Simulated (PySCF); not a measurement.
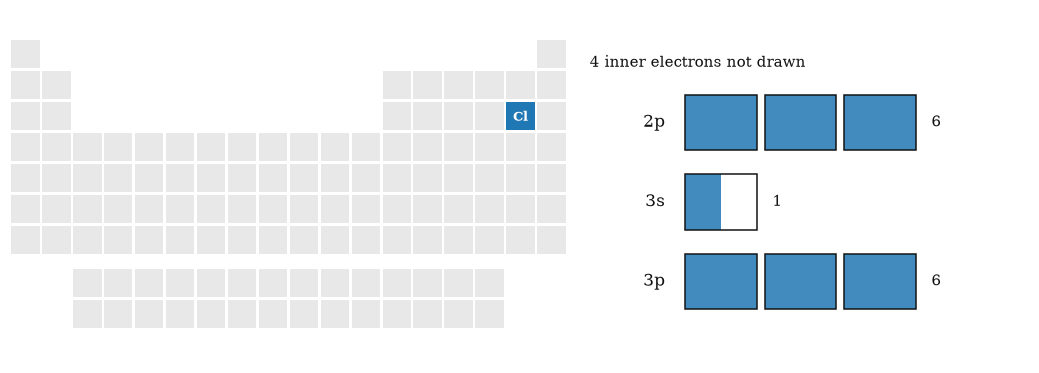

**Figure 1.** Left, the place of chlorine in the periodic table; right, the outer shells of the nominal configuration: a box for each of the 2l + 1 orbitals, shaded by the share of the shell that is filled, with the electron count at the right.

## Atomic calculation, with input and output: Cl

System: Cl, configuration 1s2 2s2 2p6 3s1 3p6, multiplicity 2.
Method: unrestricted PBE, aug-cc-pV(5+d)Z, non-relativistic, point nucleus (PySCF).

**Input file**
```python
from pyscf import gto, scf, dft, mp, cc
import basis_set_exchange as bse
mol = gto.M(atom="Cl 0 0 0", charge=0, spin=1, symmetry="D2h",
            basis=gto.basis.parse(bse.get_basis("aug-cc-pV(5+d)Z", elements=["Cl"], fmt="nwchem")))
mf = dft.UKS(mol, xc="PBE")
mf.irrep_nelec = {'Ag': (3, 2), 'B1u': (2, 2), 'B2u': (2, 2), 'B3u': (2, 2)}
mf.kernel()
```

The script is an equivalent of what the driver set up; the driver started from orbitals of its own, so the log can be shorter than this script's would be, and it computed the properties (radii, ⟨L²⟩, response) afterwards. It held the occupations shell by shell, which the script's counts by irreducible representation don't always enforce.

Hardware: 1 CPU thread, shared host.

**The program's output (extracts)**
```
damping factor = 0
level_shift factor = 0
DIIS = <class 'pyscf.scf.diis.CDIIS'>
diis_start_cycle = 1
diis_space = 10
diis_damp = 0
SCF conv_tol = 1e-09
SCF conv_tol_grad = None
number electrons alpha = 9  beta = 8
XC functionals = PBE
    J. P. Perdew, K. Burke, and M. Ernzerhof.,  Phys. Rev. Lett. 77, 3865 (1996)
    J. P. Perdew, K. Burke, and M. Ernzerhof.,  Phys. Rev. Lett. 78, 1396 (1997)
    J. P. Perdew, K. Burke, and M. Ernzerhof.,  Phys. Rev. Lett. 77, 3865 (1996)
    J. P. Perdew, K. Burke, and M. Ernzerhof.,  Phys. Rev. Lett. 78, 1396 (1997)
cycle= 1 E= -459.530788868669  delta_E= -0.0114  |g|= 0.0444  |ddm|= 4.47
cycle= 2 E= -459.531015215883  delta_E= -0.000226  |g|= 0.0474  |ddm|= 0.0988
cycle= 3 E= -459.531944997172  delta_E= -0.00093  |g|= 0.00294  |ddm|= 0.127
cycle= 4 E= -459.531949048084  delta_E= -4.05e-06  |g|= 0.00055  |ddm|= 0.0335
cycle= 5 E= -459.531949263516  delta_E= -2.15e-07  |g|= 1.46e-05  |ddm|= 0.00265
cycle= 6 E= -459.53194926363  delta_E= -1.14e-10  |g|= 2.66e-07  |ddm|= 0.00011
converged SCF energy = -459.53194926363  <S^2> = 0.75303666  2S+1 = 2.0030344
```

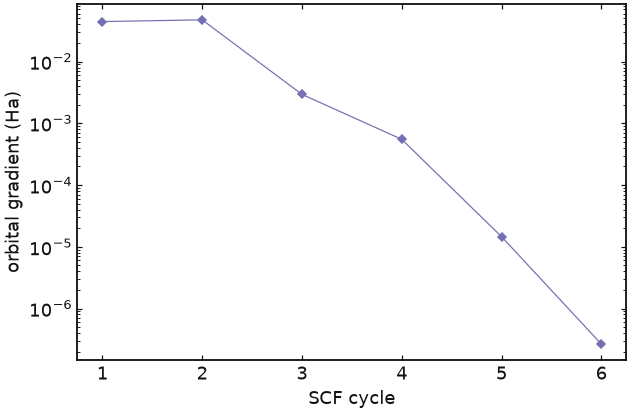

**Figure 2.** Convergence: orbital gradient against the SCF cycle. The residual falls almost steadily, with no more than small rises or pauses. It goes from 0.044 to 2.7×10⁻⁷ in 6 steps.

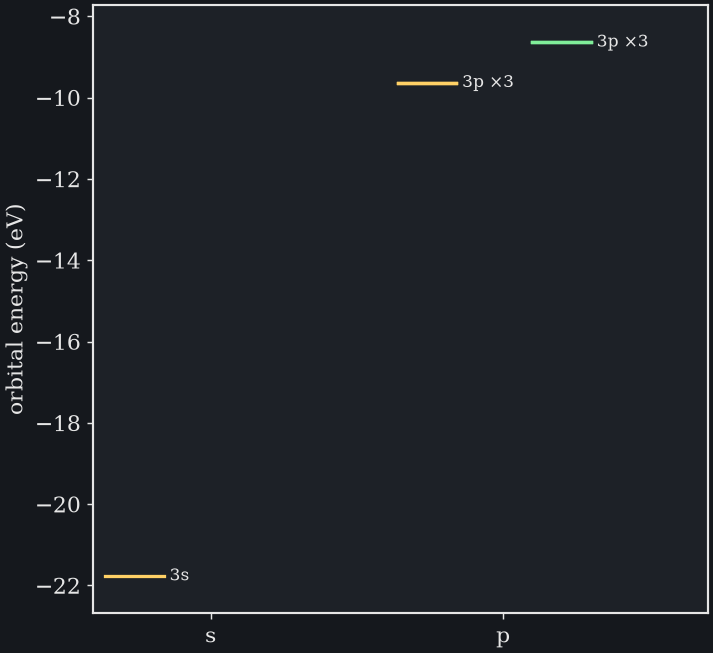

**Figure 3.** Orbital energies of the mean field, from the top down to −21.8 eV, by angular momentum, α spin at the left of each column and β at the right; ×n counts the orbitals under one label. Empty levels that the record names by l alone aren't drawn. The highest filled orbital is 3p β at −8.64 eV, the lowest empty one s β at −20.5 eV.

**Key numbers**

| quantity | value |
| --- | --- |
| outcome | converged |
| total energy | −459.531949 hartree |
| kinetic energy | 459.150375 hartree |
| ⟨S²⟩ | 0.753 |
| SCF iterations | 6 |
| CPU time | 1 s (integrals apart) |

**Notes**

The driver held the occupations shell by shell, and empty s levels lie below the filled 3p. This is not the ground configuration of the species.
